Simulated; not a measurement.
Single-point calculation, with input and output: CO2

- system: CO2 (3 atoms in the cell)
- method: DFT, PBE, plane waves, PAW, no spin polarisation

The structure was made by swapping elements on the sites of another compound; it need not be a known phase.

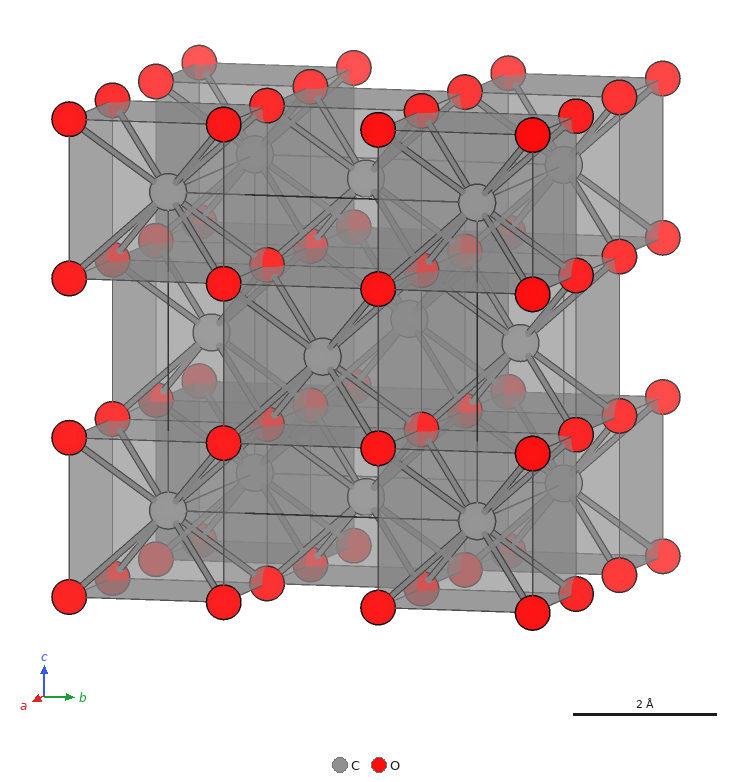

*The structure (polyhedral view of the cell 4 times as large as that of the calculation, set on its symmetry axes, seen slightly off an axis; polyhedra are completed across the faces of the cell).*

Results in brief

- outcome: converged
- space group (tolerance 0.01 Å): Fm-3m (225)
- electrons treated: 16
- free energy: −1373.9224 eV
- Fermi energy: 7.605 eV
- gap on the k-point mesh: none (metallic)
- pressure: 1.23 GPa
- largest force (length of the vector): under 0.001 eV/Å
- hardware: 1 thread of Intel Xeon (Granite Rapids), 192 GiB of memory available, shared host
- wall time: 1.5 s
- peak memory: 0.38 GiB

Remarks

Settings chosen away from the usual ones: scf.occupations.method set to fermi_dirac (from gaussian); scf.occupations.width set to 0.15 (from 0.1).

The input
```yaml
crystal:
  lattice:
    - [0.0, 2.2490525959, 2.2490525959]
    - [2.2490525959, 0.0, 2.2490525959]
    - [2.2490525959, 2.2490525959, 0.0]
  atoms:
    - { symbol: C, position: [0.0, 0.0, 0.0] }
    - { symbol: O, position: [0.25, 0.25, 0.25] }
    - { symbol: O, position: [0.75, 0.75, 0.75] }
basis:
  ecutwfc: 420
kpoints:
  mp_grid: { grid: [18, 18, 18] }
hamiltonian:
  xc: pbe
scf:
  occupations: { method: fermi_dirac, width: 0.15 }
output:
  forces: true
  eigenvalues: true
  stress: true
```

Command:
```bash
dft run input.yaml --threads 1 --pin off --max-ram 2560MiB --backend cpu --events-out ev --progress --plain --runs-dir out
```

Output
```
Engine: dft, x86_64-unknown-linux-gnu
Pseudopotentials: kind: paw
Pseudopotential: C, paw, valence charge 4, recommended cutoff 420 eV (normal), C.paw
Pseudopotential: O, paw, valence charge 6, recommended cutoff 420 eV (normal), O.paw
Functional definition: PBE
  parameter kappa = 0.804
  parameter beta = 0.06672455060314922
  exchange = pbe_x(kappa = kappa, mu = beta*pi^2/3)
  correlation = pbe_c(beta = beta)
Crystal: 3 atoms, lattice volume = 22.752 Å³
Basis set: ecut = 420 eV, 459 PW (Γ), exchange–correlation on 48×48×48 points (8 copies of the dense FFT grid, shifted against one another)
Bands: 12, of which v1, the nominal top of the filled ones, is band 8 counted from 1 (7 counted from 0)
Symmetry: 48 space group operations
Space group: Fm-3m (ITA 225), of the structure as read, at distance tolerance 2.8e-5 Å
k-points: 195 of 5832
Non-local potential: C, projectors of the file, l = 0: 2, l = 1: 2, l = 2: 1
Non-local potential: O, projectors of the file, l = 0: 2, l = 1: 2, l = 2: 1
PAW form: soft (Blöchl's): semilocal exchange-correlation on the pseudo side does not see the compensation charge
PAW one-centre angular grid: C, 110 points (default); XC on 64 Gauss nodes
PAW one-centre angular grid: O, 110 points (default); XC on 64 Gauss nodes
Initial density: superposition of atomic densities (neutral atoms: chi_scale 0, normalization atom), corrected by the library's trained network
Initial wavefunctions: pseudopotential atomic-orbital guess
Functional: x = pbe(κ = 0.804, μ = 0.2195149727645171), c = pbe(β = 0.06672455060314922)
SCF iter   1: F=—  HF=-1373.923097 eV  |F-HF|=—  |Δ(HF+E_count)|=         —  Δρ=5.22e-3  dr2=3.87e-3  ethr=1.77e-3  ⟨swp⟩=4.6  Hψ=12542  notcnv=0
preconditioner: auto → LDOS  [metal: Δε(μ)=0.012 eV  Ē_g=11.497 eV  σ=0.150 eV  W_gap=0.02  n_scr=8 (ndim 8)  ℏωp=31.1 eV  f_vac=0.020  D(μ)=2.12/eV (n_scr^D=26)  β→1.0]
SCF iter   2: F=—  HF=-1373.922473 eV  |F-HF|=—  |Δ(HF+E_count)|=   6.24e-4  Δρ=1.56e-3  dr2=4.22e-4  ethr=2.42e-5  ⟨swp⟩=2.7  Hψ=5470  notcnv=0
SCF iter   3: F=—  HF=-1373.922445 eV  |F-HF|=—  |Δ(HF+E_count)|=   2.80e-5  Δρ=1.61e-4  dr2=3.94e-6  ethr=2.64e-6  ⟨swp⟩=1.3  Hψ=2639  notcnv=0
SCF iter   4: F=—  HF=-1373.922428 eV  |F-HF|=—  |Δ(HF+E_count)|=   1.68e-5  Δρ=1.38e-5  dr2=2.04e-8  ethr=2.47e-8  ⟨swp⟩=2.1  Hψ=3976  notcnv=0
iter 5 did not close the SCF: its close was put off for the readings that it lacked (scf_convergence_deferred on its scf_iter line)
SCF iter   5: F=-1373.922428 eV  HF=-1373.922428 eV  |F-HF|=8.00e-11  |Δ(HF+E_count)|=   1.84e-8  Δρ=1.67e-6  dr2=4.26e-10  ethr=1.27e-10  ⟨swp⟩=2.4  Hψ=3930  notcnv=0
SCF iter   6: F=-1373.922428 eV  HF=-1373.922428 eV  |F-HF|=4.32e-12  |Δ(HF+E_count)|=  6.14e-11  Δρ=1.86e-7  dr2=5.61e-12  ethr=2.66e-12  ⟨swp⟩=1.0  Hψ=7205  notcnv=0
SCF 1 converged in 6 iterations: F = -1373.922428 eV  dr2 = 5.61e-12
  greatest PAW one-centre occupation: 0.897 electrons in one spin orbital (limit 2), on the O atom at site 2 (counted from 0), in its partial waves of l = 0
```

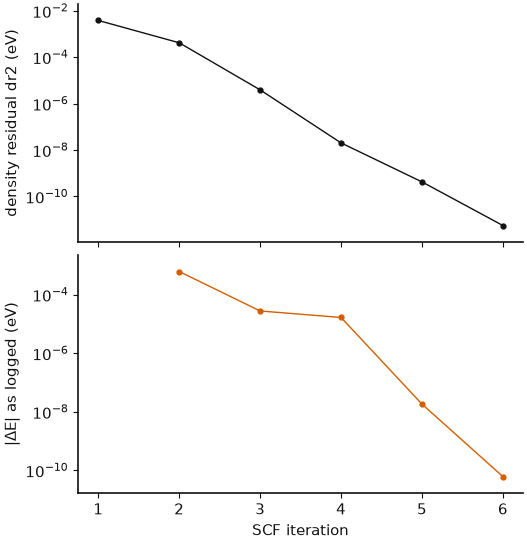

*Convergence of the self-consistent field: density residual dr2 and size of the energy change against the SCF iteration.*

The residual falls at every step.

```
SCF converged after 6 iterations
Free energy (F): -1373.922428 eV
Harris-Foulkes:  -1373.922428 eV  (|F-HF|=4.32e-12)
Internal energy: -1373.767177 eV  (E = F + TS)
E sigma→0 (E₀):  -1373.844803 eV
Entropy (-TS):   -0.155251 eV (-51.750 meV/atom)
Fermi energy:    7.605099 eV
--- Per-component energies (eV) ---
  E_band       = -8.589511
  E_kinetic    = 417.427424
  E_local      = -603.435712  (includes V_loc(G=0)·N_el)
  E_nonlocal   = 124.137432
  E_hartree    = 182.728497
  E_xc         = -189.933823
  E_vxc        = -240.469901  (∫ρ·V_xc dr)
  E_paw        = -410.077708  (= ΣΔE_a)
  E_vpaw       = -71.710277  (= ΣTr[D̂ρ^β])
  E_aug_tail   = 0.004566  (compensation charges beyond the density's cutoff)
  E_ewald      = -894.617852
  E_smearing   = -0.155251  (= −TS)
  E_closure    = 0.000000  (closes the sum)
  Σ components = -1373.922428   (vs F -1373.922428, Δ=0.00e0)
--- Forces (eV/Å), atoms counted from 1 ---
  atom   1  C     -0.00000000     0.00000000     0.00000000
  atom   2  O      0.00000000     0.00000000    -0.00000000
  atom   3  O      0.00000000    -0.00000000    -0.00000000
  max |Σ_I F_I| component: 7.40e-17 eV/Å
--- Stress (GPa, compression-positive) ---
        1.234987      -0.000000      -0.000000
       -0.000000       1.234987       0.000000
        0.000000       0.000000       1.234987
  P = ⅓ Tr σ = 1.2350 GPa (12.350 kbar)
--- Band table (eV; the first three rows and the last of 195) ---
  k-point 0: bands = ["-14.4397", "-7.8374", "3.2796", "3.4158", "3.4158", "3.4158", "4.9233", "4.9233", "4.9233", "10.2538", "10.2538", "10.2538"]
  k-point 1: bands = ["-14.3960", "-7.8839", "2.7982", "3.3697", "3.3697", "3.3786", "4.9382", "4.9382", "5.4540", "10.2788", "10.2959", "10.2959"]
  k-point 2: bands = ["-14.2655", "-8.0241", "1.9259", "3.2498", "3.2498", "3.3756", "4.9653", "4.9653", "6.3494", "10.3630", "10.4206", "10.4206"]
  k-point 194: bands = ["-10.8843", "-10.5165", "-4.3393", "-0.5841", "2.6906", "3.8355", "7.7518", "7.8571", "7.9317", "12.0836", "12.2271", "12.4385"]
```
